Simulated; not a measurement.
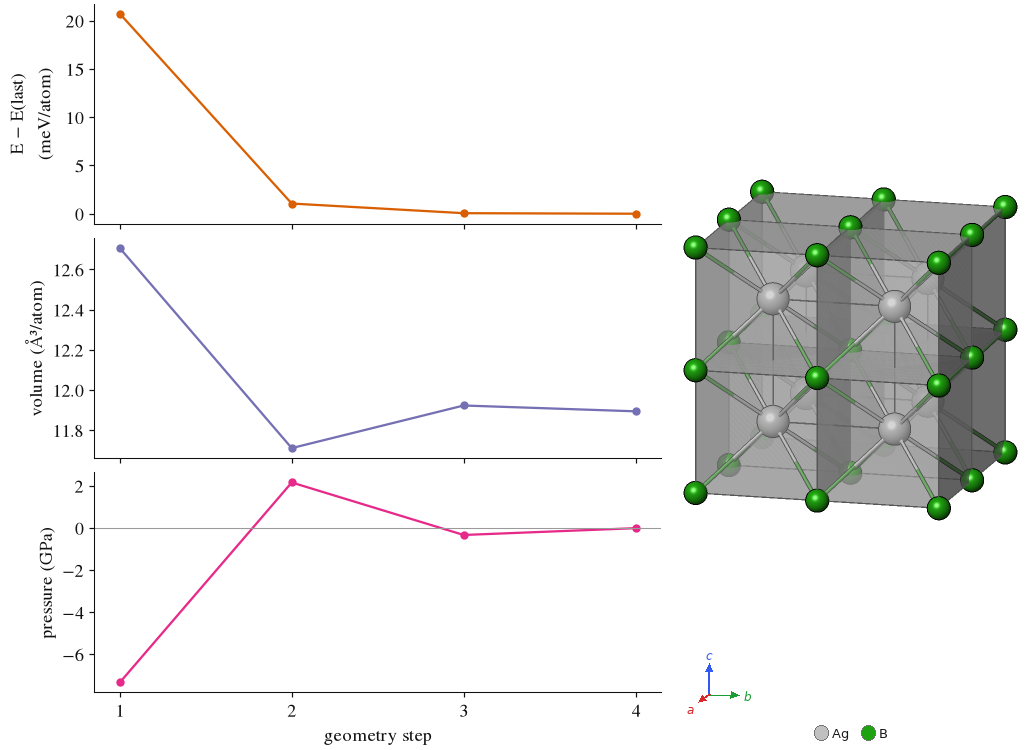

Beside the plot: the structure at the start.

History of a geometry optimisation. Atoms and cell relax. A closing SCF on a freshly chosen basis isn't drawn.

```
crystal:
  lattice:
    - [2.940016, 0.0, 0.0]
    - [0.0, 2.940016, 0.0]
    - [0.0, 0.0, 2.940016]
  atoms:
    - { symbol: Ag, position: [0.0, 0.0, 0.0] }
    - { symbol: B, position: [0.5, 0.5, 0.5] }
  symmetry: { tolerance: 0.0003 }
kpoints:
  mp_grid: { grid: [6, 6, 6], shift: [0, 0, 0] }
magnetization:
  spin_polarized: false
scf:
  occupations: { method: fermi_dirac }
hamiltonian:
  pseudopotentials: { kind: paw }
  xc: pbe
  dispersion: d3bjatm
basis:
  ecutwfc: 420
output:
  forces: true
  stress: true
  eigenvalues: true
relax:
  max_steps: 40
  cell: {}
```

Run as:
```bash
dft run input.yaml --threads 1 --pin off --max-ram 2560MiB --backend cpu --events-out ev --progress --plain --runs-dir out
```

### How did it end, and what did it gain?

The optimisation met its thresholds at geometry 4, counting the start as the first. The energy fell by about 21 meV/atom from the first step to the last. All forces vanish by symmetry, so only the cell moves.

### What happens to the cell?

The volume shrinks from 12.71 to 11.89 Å³ per atom (−6.4 %), overshooting to 11.71 at step 2, as the pressure goes from −7.3 GPa to about 0 GPa. The start was expanded.

Timing: the calculation behind this (2 atoms in its input) took 2.7 s of wall time on one thread (processor not recorded). The program was a development build.
